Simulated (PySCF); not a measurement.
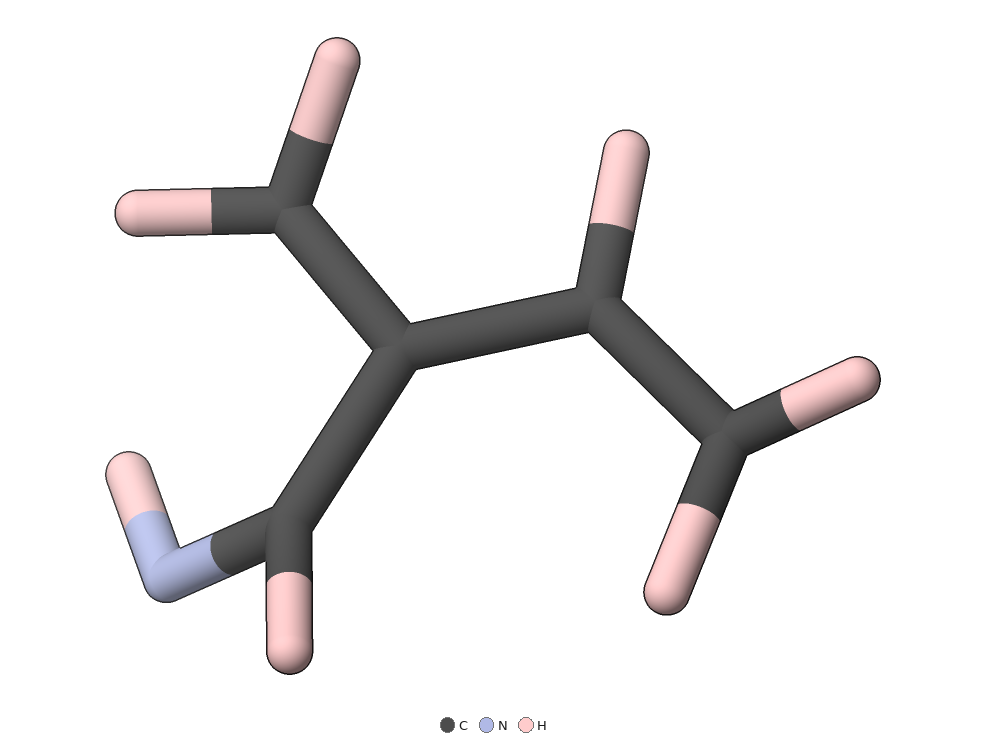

Stick drawing of a structure.

Geometry: a distorted geometry made from a computed GFN2-xTB structure, not a minimum.

Which formula does it have?

Answer. C5H7N, 13 atoms: 5 carbon, 7 hydrogen and 1 nitrogen.

What is its SMILES?

Answer. [H]/N=C\C(=C)C=C

Name functional groups in it.

Answer. Among them: alkene, imine.

How many bonds of each kind are drawn?

Answer. 6 C–H, 4 C–C, 1 N–H, 1 C–N.

The PBE0/pcSseg-1 NMR shielding run behind this (13 atoms in its input) took 14 s of wall time on one thread (processor not recorded).
